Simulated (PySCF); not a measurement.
Input

```
{"job": {"kind": "nmr", "xc": "PBE0", "basis": "pcSseg-1"}, "charge": 0, "multiplicity": 1}
C      1.500507    -0.554859     0.026736
C      0.726203     0.708472     0.023765
F      1.502871     1.802253     0.063037
C     -0.590089     0.890222    -0.004444
C     -1.560775    -0.239596    -0.046879
F     -1.441070    -0.997738    -1.155739
F     -1.425977    -1.092882     0.987813
F     -2.823935     0.194199    -0.018921
H      0.863056    -1.416056    -0.137678
H      2.263028    -0.509405    -0.749948
H      2.010360    -0.662626     0.984448
H     -1.022979     1.877329     0.001782
```

Run with:

```sh
OMP_NUM_THREADS=1 python probes_run.py task.json out
```

Geometry: GFN2-xTB.

Method: PBE0/pcSseg-1, SCF density, gas phase, non-relativistic (PySCF).

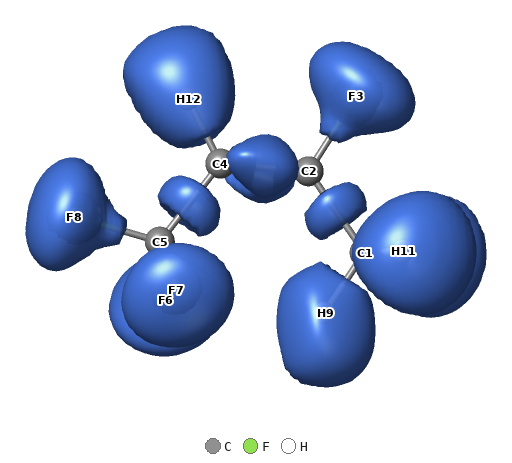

C₄H₄F₄ (SMILES C/C(F)=C\C(F)(F)F). Isosurface of the electron localisation function at 0.75 (blue), seen across its widest extent. Core shells and regions of very low density are left out.

**Where are the electrons localised?**

The surface consists of three regions between bonded C–C atoms (shared pairs), four regions around hydrogen nuclei and four regions on F in which the atom's valence shell and bonds are merged.

Values along some short contacts:
C–C (1.33 Å): the ELF peaks at about 0.95 between the atoms; a multiple bond. C–F (1.34 Å): the ELF peaks at about 0.85 between the atoms, as expected for a polar covalent bond.

Timing: the PBE0/pcSseg-1 NMR shielding run behind this (12 atoms in its input) took 33 s of wall time on one thread of Arm Neoverse N1, with a peak memory of 0.71 GiB. The host was shared with other jobs.
